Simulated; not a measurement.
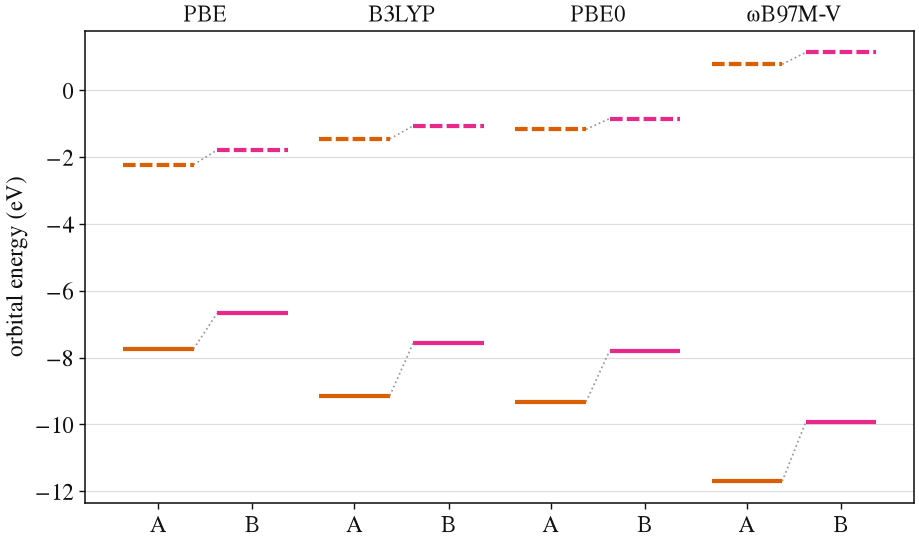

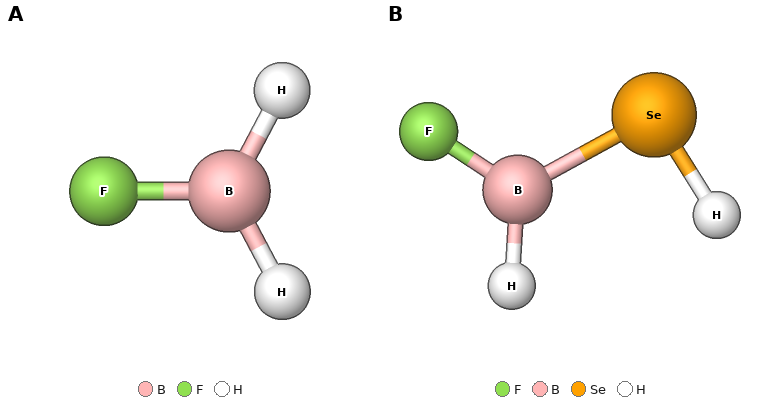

One change: A, BH₂F (SMILES BF), becomes B, BH₂SeF (SMILES FB[SeH]). H on B is replaced by SeH. HOMO (solid) and LUMO (dashed) computed in def2-TZVPP at PBE0-D4/def2-TZVP geometries, both minima by their frequencies, gas phase. Empty levels above zero depend strongly on the basis.

**What does the change do to HOMO and LUMO?**

PBE: the HOMO rises by 1.07 eV, the LUMO rises by 0.44 eV, and the separation goes from 5.51 to 4.89 eV. B3LYP: the HOMO rises by 1.59 eV, the LUMO rises by 0.39 eV, and the separation goes from 7.69 to 6.49 eV. PBE0: the HOMO rises by 1.53 eV, the LUMO rises by 0.32 eV, and the separation goes from 8.16 to 6.95 eV. ωB97M-V: the HOMO rises by 1.77 eV, the LUMO rises by 0.36 eV, and the separation goes from 12.48 to 11.07 eV.

**Do the functionals agree on the effect?**

They agree on the direction for both levels; the HOMO shift lies between 1.07 and 1.77 eV and the LUMO shift between 0.32 and 0.44 eV, while the separations themselves differ by up to 7.0 eV between functionals.
